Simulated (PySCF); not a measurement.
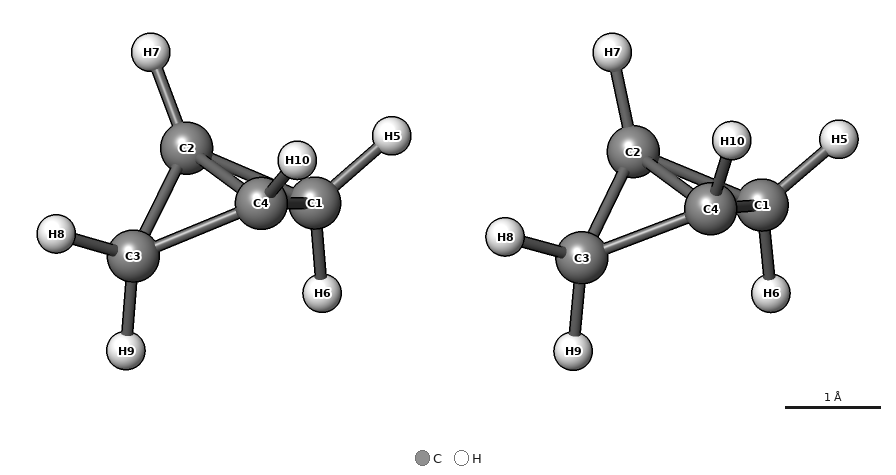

Two geometries of C4H6, drawn at one scale. One is the start of a relaxation, the other its converged end. Style: ball-and-stick. Shown at a tilt.

These are results of PySCF, PBE0-D3(BJ)/def2-SVP geometry optimisation, gas phase, not measurements. 

Question: Which geometry has the lower energy?

Answer: The left one is the relaxed one. The start comes from MMFF94s. The largest moves after the best rigid fit, 0.29 Å, are those of H7 and H10. Largest moves by element: H 0.29 Å, C 0.06 Å. Among the contacts that change: C2–C4 1.529 → 1.477 Å, C1–H6 1.086 → 1.101 Å, C1–H5 1.085 → 1.096 Å, C2–H7 1.078 → 1.089 Å. Among the angles between lasting bonds that change: C2–C4–H10 112.7° → 130.6°, C1–C4–H10 125.2° → 130.3°, C2–C1–C4 61.9° → 59.3°. After 7 geometry steps the energy has fallen by 0.207 eV. The largest force component goes from 0.67 to 0.003 eV/Å. The run took about 11 core-seconds on a shared host.
